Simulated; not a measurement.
# SiO₂ glass at different densities

Seven cells of 96 atoms were melted with the potential of Vashishta and co-workers (1990) and cooled at 50 K/ps, then relaxed with PBE at fixed density. Neighbours are counted within 2.2 Å of Si in all cells; bars show the error that counting so few atoms brings.

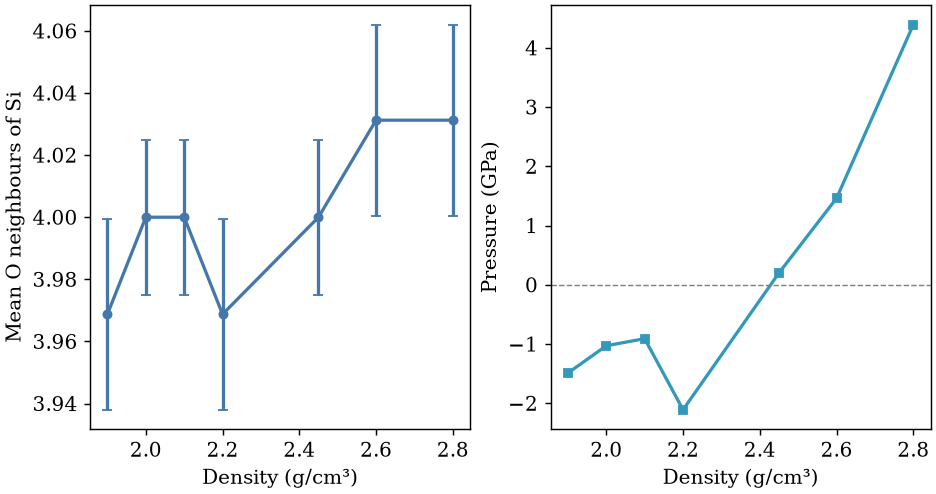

The mean number of O neighbours of a Si atom stays between 3.97 and 4.03. PBE finds no pressure at about 2.43 g/cm³, the density at which such a cell would rest; so small a cell, quenched this fast, needn't agree with the real solid.

Values given without a source come from calculations.

Wall times of the underlying runs (relaxation of atoms, PBE, SiO2, 96 atoms, k-mesh 1×1×1, cutoff 420 eV), on shared hosts:

| hardware | runs | wall time |
| --- | --- | --- |
| 4 threads of Arm Neoverse N1 | 1 | 7.1 min |
| 4 threads of Intel Xeon Platinum 8488C (Sapphire Rapids) | 1 | 84 s |
| 4 threads of Intel Xeon 6975P-C (Granite Rapids) | 1 | 84 s |
| 4 threads of Arm Neoverse V1 | 4 | 39 s to 1.9 min each |
